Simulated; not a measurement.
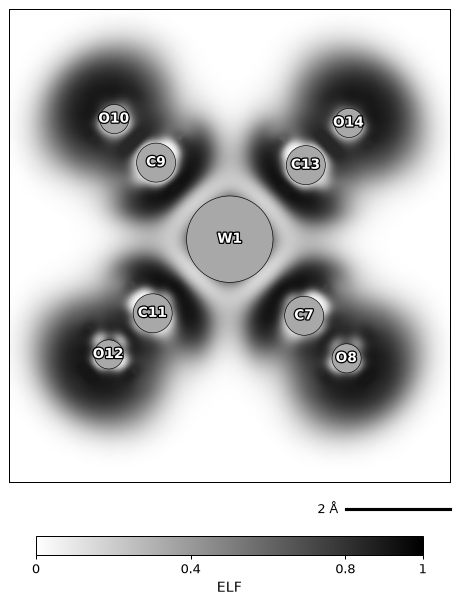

The picture shows: C6NO5SW (charge −1). Electron localisation function on the plane of atoms C9, W1 and C11. Grey discs cover the atomic cores.

Geometry: PBE-D4/def2-SVP; core potentials replace the inner electrons of W.

All numbers below come from RKS PBE0-D4/def2-TZVPD.

Input file:

```
crystal:
  periodic: [false, false, false]
  atoms:
    - {symbol: W, position_ang: [-0.215636, -0.229394, -0.313501]}
    - {symbol: S, position_ang: [-0.205133, -0.182946, 2.342136]}
    - {symbol: C, position_ang: [0.927565, 1.006096, 2.715753]}
    - {symbol: N, position_ang: [1.716058, 1.834817, 3.028432]}
    - {symbol: C, position_ang: [-0.234047, -0.277987, -2.301877]}
    - {symbol: O, position_ang: [-0.238958, -0.300578, -3.479035]}
    - {symbol: C, position_ang: [1.850822, -0.230016, -0.263332]}
    - {symbol: O, position_ang: [3.014026, -0.246092, -0.234478]}
    - {symbol: C, position_ang: [-2.269377, -0.237249, -0.254184]}
    - {symbol: O, position_ang: [-3.436737, -0.244816, -0.224675]}
    - {symbol: C, position_ang: [-0.225329, 1.837977, -0.301195]}
    - {symbol: O, position_ang: [-0.246273, 3.001331, -0.297410]}
    - {symbol: C, position_ang: [-0.216704, -2.282002, -0.228943]}
    - {symbol: O, position_ang: [-0.220269, -3.449130, -0.187680]}
basis:
  gaussian: {orbitals: def2-TZVPD, initial_orbitals: start.molden}
total_charge: -1
hamiltonian: {xc: pbe0, dispersion: d4}
scf: {omitted_lower_state_checks: [starts]}
output: {orbitals: {seedname: orbitals}}
```

Command:

```sh
dft run in.yaml --threads 4 --pin off --events-out ev --progress --plain --max-ram 6963MiB
```

Question: Read the bonding off the picture.

Answer: The section cuts through W, C and O sites.
C–O (1.16 Å): the ELF peaks at about 0.85 between the atoms: a multiple bond.
C–W (2.05 Å): the ELF peaks at about 0.90 in the valence shell of C, 0.5 Å from its nucleus, and is about 0.20 at the midpoint.
The ELF also peaks beside O8, O12, O14 and O10, away from the bonds: lone-pair regions.

The PBE0-D4/def2-TZVPD single point behind this (14 atoms in its input) needed 61 s (wall time) on 4 threads of Arm Neoverse V1. The host was shared, so the time is rough. The program was a development build.
